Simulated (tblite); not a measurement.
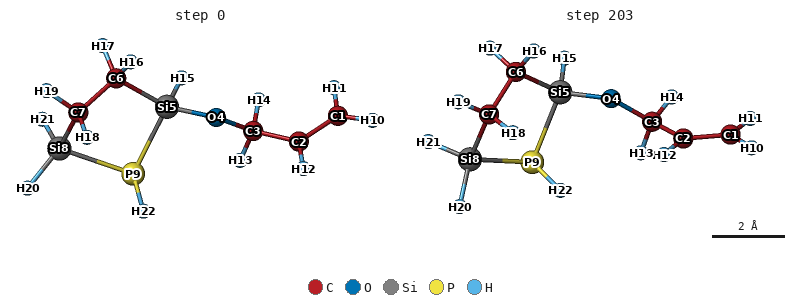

The structure of C5H13OPSi2 before (left) and after (right) a relaxation, at one scale.

A ball-and-stick model, seen at a tilt.

These are results of GFN2-xTB geometry optimisation, gas phase (tblite 0.8.0), not measurements. 

What changed between the two?

The energy falls by 94.3 kJ/mol in 203 geometry steps. The largest move after the best rigid fit is that of H10, 1.27 Å. By element the largest moves are H 1.27 Å, O 0.88 Å, C 0.72 Å, Si 0.70 Å, P 0.65 Å. Some distances before and after: Si5–C6 1.822 → 1.906 Å, P9–H22 1.461 → 1.382 Å, C6–C7 1.471 → 1.528 Å, O4–Si5 1.678 → 1.622 Å. Among the angles between lasting bonds that change: C3–O4–Si5 108.2° → 126.1°, O4–Si5–C6 117.6° → 105.6°, Si5–P9–H22 105.8° → 94.5°. Among other motions, torsion angles change about O4–Si5 by about 25°. The run took 2 s on 1 thread of Arm Neoverse V2 (shared host).
